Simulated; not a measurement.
# Single-point calculation of SrTiO3

The run: single-point calculation of SrTiO3 (5 atoms in the cell). Method and program: DFT, PBE, plane waves, PAW.

The structure was made by a generator, so it may or may not be a known phase.

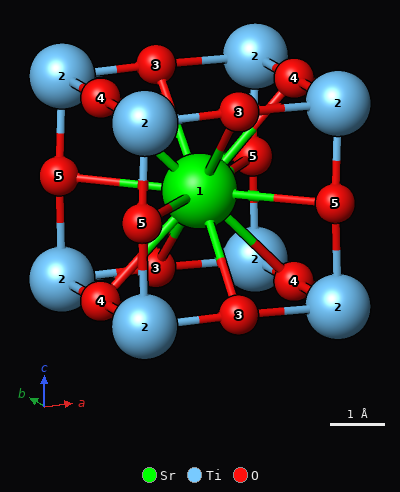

Fig. 1: The input geometry (ball-and-stick view of the cell of the calculation, seen slightly off an axis; atoms are numbered from 1 in the order of the input). An atom can appear more than once, as a periodic image.

The input
```yaml
crystal:
  lattice:
    - [2.8011972232, -2.7911213305, 0.0010145785]
    - [2.8011972232, 2.7911213305, 0.0010145785]
    - [-0.0136720685, 0.0, 3.9358260826]
  atoms:
    - { symbol: Sr, position: [0.5122274745, 0.5122274745, 0.4925187706], spin: 2.0 }
    - { symbol: Ti, position: [0.0151412246, 0.0151412246, 0.9901098873] }
    - { symbol: O, position: [0.4906322308, 0.9912192578, 0.0057149723] }
    - { symbol: O, position: [0.9912192578, 0.4906322308, 0.0057149723] }
    - { symbol: O, position: [0.9904162077, 0.9904162077, 0.5059478797] }
basis:
  ecutwfc: 420
kpoints:
  mp_grid: { grid: [8, 8, 8] }
hamiltonian:
  xc: pbe
scf:
  occupations: { method: gaussian, width: 0.02 }
  max_iter: 60
output:
  forces: true
  eigenvalues: true
  stress: true
```

Command:
```bash
dft run input.yaml --threads 1 --pin off --max-ram 2560MiB --backend cpu --events-out ev --progress --plain --runs-dir out
```

What the program printed
```
Error: inconsistent input (magnetization.spin_polarized): false but per-atom `spin:`, `per_species`, `initial_magnetization`, `magnetic_field`, or `spin_locking` is set
```

What the run reported

```tsv
quantity	value
outcome	refused by the program
space group (tolerance 0.01 Å)	Cm (8)
hardware	1 thread of Arm Neoverse V1, 24 GiB of memory available, shared host
```

What went wrong

This input holds a deliberate fault: a moment without spin polarisation (`magnetization` and `crystal.atoms[0].spin`). The program refused the input: “inconsistent input (magnetization.spin_polarized): false but per-atom `spin:`, `per_species`, `initial_magnetization`, `magnetic_field`, or `spin_locking` is set”

Time and hardware: the run behind this (5 atoms in its input) lasted 0.03 s of wall time on one thread of Arm Neoverse V1. The machine was shared, so the time is rough. The program was a development build.
